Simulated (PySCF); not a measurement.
## Geometry relaxation of GaCl

GaCl, SMILES [Cl][Ga], computed with PBE0-D3(BJ)/def2-SVP geometry optimisation, gas phase (PySCF 2.14.0).

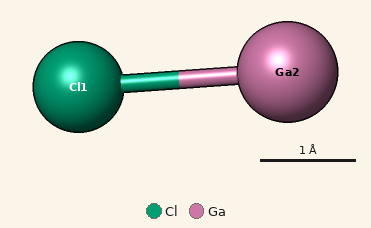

Figure 1. The input geometry (ball-and-stick view, seen at a tilt; atoms are numbered from 1 in the order of the input). Sticks mark near contacts. Bond lengths as drawn: Cl–Ga 2.25 Å.

**Input**
```
{"job": {"xc": "PBE0", "basis": "def2-SVP", "d3": "d3bj", "grid": 1, "shake": 0.03, "kind": "geom"}, "charge": 0, "multiplicity": 1}
Cl     1.148450    -0.083240     0.007800
Ga    -1.098740    -0.004470    -0.030030
```

The first line tells a small driver script what to run in PySCF; the rest is the geometry in Å.

Machine: 1 CPU thread, shared host.

Launch command:
```bash
OMP_NUM_THREADS=1 python <driver script> task.json out
```

**The program's output**
```
step   0  E = -2384.32293289  max force = 0.007046
step   1  E = -2384.32313233  max force = 0.002159
step   2  E = -2384.32315300  max force = 0.000152
step   3  E = -2384.32315304  max force = 0.000040
optimisation converged
```

**Trajectory as extended XYZ (Å, eV, eV/Å), 4 frames, from step=0 to step=3**
```
2
Properties=species:S:1:pos:R:3:forces:R:3 step=0 energy=-64880.73172
Cl    1.1484   -0.0832    0.0078   -0.3623   0.0107  -0.0047
Ga   -1.0987   -0.0045   -0.0300    0.3623  -0.0107   0.0047
2
Properties=species:S:1:pos:R:3:forces:R:3 step=1 energy=-64880.73715
Cl    1.1372   -0.0838    0.0082   -0.1110   0.0019  -0.0005
Ga   -1.0875   -0.0040   -0.0305    0.1110  -0.0019   0.0005
2
Properties=species:S:1:pos:R:3:forces:R:3 step=2 energy=-64880.73771
Cl    1.1322   -0.0849    0.0091    0.0078  -0.0023   0.0016
Ga   -1.0825   -0.0028   -0.0313   -0.0078   0.0023  -0.0016
2
Properties=species:S:1:pos:R:3:forces:R:3 step=3 energy=-64880.73771
Cl    1.1325   -0.0857    0.0097    0.0003  -0.0021   0.0015
Ga   -1.0828   -0.0020   -0.0319   -0.0003   0.0021  -0.0015
```

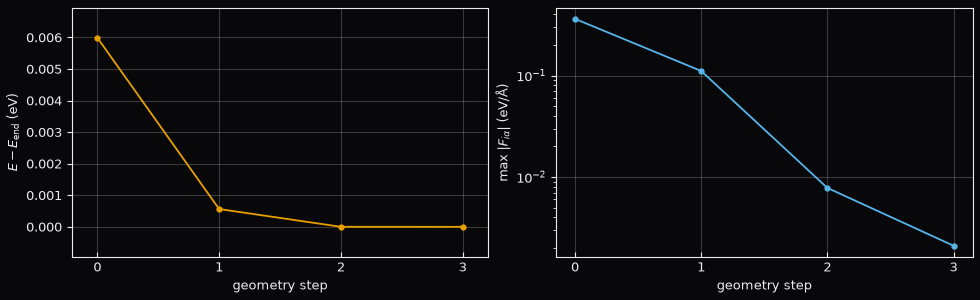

Figure 2. Progress of the relaxation, step by step (steps are counted from 0).

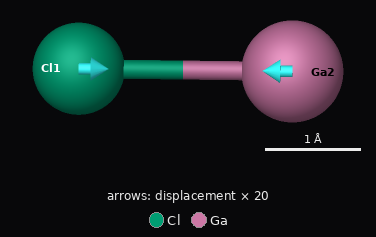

Figure 3. The starting structure with the displacements as teal arrows, magnified 20 times (ball-and-stick view, seen at a tilt). The two geometries are laid on each other by the best rigid fit. After 3 geometry steps the energy has fallen by 0.006 eV. Largest force component: 0.36 eV/Å at the start, 0.0021 eV/Å at the end. The largest moves after the best rigid fit, 0.016 Å, are those of Cl1 and Ga2. Largest moves by element: Cl 0.016 Å, Ga 0.016 Å. Among the contacts that change: Cl1–Ga2 2.249 → 2.217 Å. (Atoms are counted from 1 in the order of the input.)

**Summary**

| quantity | value |
| --- | --- |
| outcome | converged |
| total energy | −2384.323153 hartree |
| dipole moment | 2.04 D |
| point group | Cinfv |
| wall time | 2.4 s |
| peak memory | 0.24 GiB |

Hardware used: one thread of Arm Neoverse V2. The machine was shared with other jobs.
